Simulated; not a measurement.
## Two runs on CH2B

System: CH2B, multiplicity 2, SMILES [B]=C.
Method of the first run: UHF-CCSD(T), frozen core/def2-TZVPP.

The geometry comes from this level: PBE0-D4/def2-TZVP. Text and figures count atoms from 1; the logs count them from 0 in places.

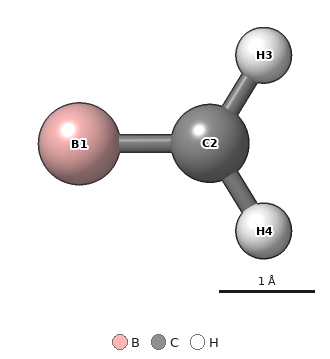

Figure 1. The structure as given in the input (ball-and-stick view, seen on its broad side; atoms are numbered from 1 in the order of the input).

### Input, the first run
```yaml
crystal:
  periodic: [false, false, false]
  atoms:
    - {symbol: B, position_ang: [0.154037, -0.971637, 0.880814]}
    - {symbol: C, position_ang: [-0.007153, 0.045066, -0.040861]}
    - {symbol: H, position_ang: [0.577108, 0.958673, 0.012753]}
    - {symbol: H, position_ang: [-0.723992, -0.032101, -0.852706]}
basis:
  gaussian: {orbitals: def2-TZVPP}
magnetization: {spin_polarized: true, initial_magnetization: 1}
correlation: {method: ccsd_t}
scf: {omitted_lower_state_checks: [cluster_reference]}
```

Hardware: 2 CPU threads, shared host.

### Output (the first run)
```
Functional definition: HF
  exchange = exact_x
  correlation = 0
these checks for a lower state are left out or cut short: cluster_reference
535 factors; integrals over basis functions are off by at most 1.1e-3 eV
mean field evaluation 1: about -1727.4435 eV, gradient 2.2e1 eV
mean field evaluation 2: about -1727.4464 eV, gradient 2.2e1 eV
mean field evaluation 4: about -1730.4492 eV, gradient 2.8e0 eV
mean field evaluation 8: about -1730.7052 eV, gradient 5.2e-1 eV
mean field evaluation 16: about -1730.7511 eV, gradient 2.6e-6 eV
mean field evaluation 32: about -1730.0847 eV, gradient 6.4e-1 eV
mean field evaluation 64: about -1730.3522 eV, gradient 5.1e0 eV
mean field -1730.75105213 eV, -63.6039280207 hartree, gradient 2.6e-6 eV, S^2 0.917739; 6 other end points of the search recorded, 0 dependent functions left out
2 core orbitals not correlated: weight in the atoms' cores, before any rotation towards them, 1.000 or more for the frozen orbitals, at most 0.000 for the correlated occupied ones
reference -1730.75105213 eV, -63.6039280207 hartree; 5, 4 occupied and 83, 84 virtual orbitals, 535 factors
second order -5.93377840 eV of doubles, -0.00000000 eV of singles
cycle   1  -6.29728096 eV  change   -3.6e-1 eV  update   7.7e-2
cycle   2  -6.56018717 eV  change   -2.6e-1 eV  update   3.9e-2
cycle   3  -6.66376100 eV  change   -1.0e-1 eV  update   2.7e-2
cycle   4  -6.67849755 eV  change   -1.5e-2 eV  update   1.3e-2
cycle   5  -6.68260115 eV  change   -4.1e-3 eV  update   4.3e-3
cycle   6  -6.68492490 eV  change   -2.3e-3 eV  update   2.1e-3
cycle   7  -6.68553634 eV  change   -6.1e-4 eV  update   1.0e-3
cycle   8  -6.68590784 eV  change   -3.7e-4 eV  update   5.1e-4
cycle   9  -6.68609550 eV  change   -1.9e-4 eV  update   2.1e-4
cycle  10  -6.68611838 eV  change   -2.3e-5 eV  update   5.5e-5
cycle  11  -6.68612533 eV  change   -7.0e-6 eV  update   1.8e-5
cycle  12  -6.68611473 eV  change    1.1e-5 eV  update   6.5e-6
cycle  13  -6.68611111 eV  change    3.6e-6 eV  update   2.5e-6
perturbative correction -0.30893270 eV, -0.0113530673 hartree
Total energy: -1737.74609595 eV, -63.8609911395 hartree
Checks for a lower state left out: cluster_reference
```

The input of the second run differs as follows (lines with − go, lines with + come):
```diff
-    - {symbol: B, position_ang: [0.154037, -0.971637, 0.880814]}
+    - {symbol: B, position_ang: [0.229151, -0.910982, 0.928306]}
```

How does the second run compare with the first run?

With the same method and basis, the second run lies 0.10 kcal/mol higher.

### Output (the second run)
```
Functional definition: HF
  exchange = exact_x
  correlation = 0
these checks for a lower state are left out or cut short: cluster_reference
535 factors; integrals over basis functions are off by at most 1.1e-3 eV
mean field evaluation 1: about -1727.4376 eV, gradient 2.2e1 eV
mean field evaluation 2: about -1727.4405 eV, gradient 2.2e1 eV
mean field evaluation 4: about -1730.4424 eV, gradient 2.8e0 eV
mean field evaluation 8: about -1730.6983 eV, gradient 5.2e-1 eV
mean field evaluation 16: about -1730.7441 eV, gradient 3.0e-6 eV
mean field evaluation 32: about -1730.0774 eV, gradient 6.4e-1 eV
mean field evaluation 64: about -1730.4427 eV, gradient 5.1e0 eV
mean field -1730.74412845 eV, -63.6036735799 hartree, gradient 3.0e-6 eV, S^2 0.917633; 6 other end points of the search recorded, 0 dependent functions left out
2 core orbitals not correlated: weight in the atoms' cores, before any rotation towards them, 1.000 or more for the frozen orbitals, at most 0.000 for the correlated occupied ones
reference -1730.74412845 eV, -63.6036735799 hartree; 5, 4 occupied and 83, 84 virtual orbitals, 535 factors
second order -5.93674061 eV of doubles, -0.00000000 eV of singles
cycle   1  -6.29946334 eV  change   -3.6e-1 eV  update   7.7e-2
cycle   2  -6.56233654 eV  change   -2.6e-1 eV  update   3.9e-2
cycle   3  -6.66588308 eV  change   -1.0e-1 eV  update   2.7e-2
cycle   4  -6.68060070 eV  change   -1.5e-2 eV  update   1.3e-2
cycle   5  -6.68470821 eV  change   -4.1e-3 eV  update   4.3e-3
cycle   6  -6.68702658 eV  change   -2.3e-3 eV  update   2.1e-3
cycle   7  -6.68763764 eV  change   -6.1e-4 eV  update   1.0e-3
cycle   8  -6.68800782 eV  change   -3.7e-4 eV  update   5.0e-4
cycle   9  -6.68819565 eV  change   -1.9e-4 eV  update   2.1e-4
cycle  10  -6.68821870 eV  change   -2.3e-5 eV  update   5.5e-5
cycle  11  -6.68822549 eV  change   -6.8e-6 eV  update   1.9e-5
cycle  12  -6.68821491 eV  change    1.1e-5 eV  update   6.6e-6
cycle  13  -6.68821128 eV  change    3.6e-6 eV  update   2.6e-6
perturbative correction -0.30935189 eV, -0.0113684722 hartree
Total energy: -1737.74169161 eV, -63.8608292831 hartree
Checks for a lower state left out: cluster_reference
```

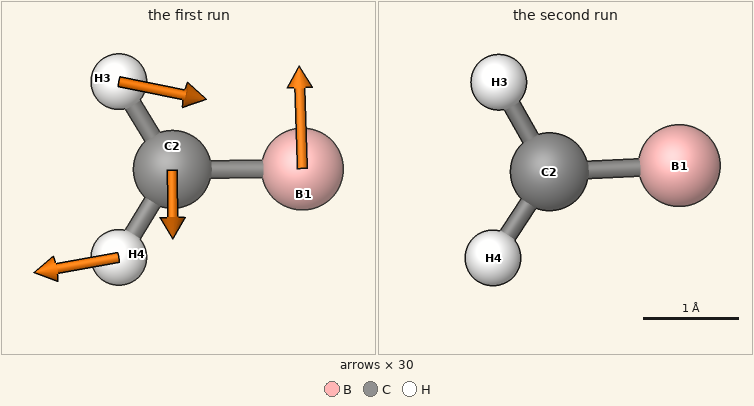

Figure 2. The two input geometries at one scale (ball-and-stick view, seen at an oblique angle). The orange arrows on the first give the shifts of the atoms after the best rigid fit, magnified 30 times. The atom that moves furthest after the best rigid fit is B1 (0.037 Å). Largest moves by element: B 0.037 Å, H 0.032 Å, C 0.025 Å.

### The two runs side by side

| quantity | the first run | the second run |
| --- | --- | --- |
| outcome | converged | converged |
| total energy (hartree) | −63.860991 | −63.860829 |
| ⟨S²⟩ | 0.918 | 0.918 |
| basis functions | 90 | 90 |
| wall time (shared host) | 3 s | 3 s |

For both runs: ⟨S²⟩ is 0.92 against 0.75 for a pure state: the solution is spin-contaminated.
